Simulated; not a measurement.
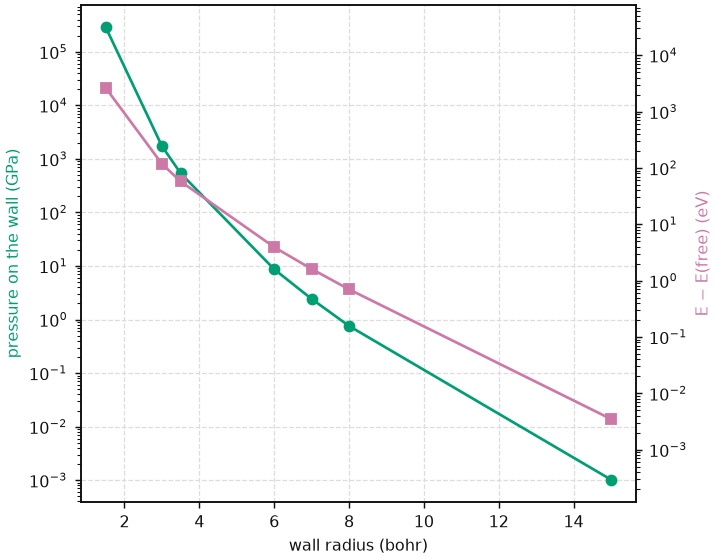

A free Lr atom in the configuration [Rn] 5f14 7s2 7p1 (high spin). It is put inside a hard spherical wall of varying radius. Computed with the in-house radial solver: scalar-relativistic Kohn-Sham, LDA (Slater exchange, Perdew-Wang correlation), spin-polarised, spherical densities, point nucleus. The plot shows the pressure on the wall (left axis) and the energy above the free species (right axis).

Q: How do pressure and energy grow as the wall closes in?

A: The pressure grows from 0.0010 GPa at 15 bohr through 8.7 GPa at 6 bohr to 290000 GPa at 1.5 bohr, and the energy above the free species from 0.00350 eV through 3.94 eV to 2628 eV. The pressure is −dE/dV with V = 4πR³/3.

Timing: 9 timed runs behind this took 0.38 to 0.48 s of wall time each (median 0.43 s), on one thread (processor not recorded).
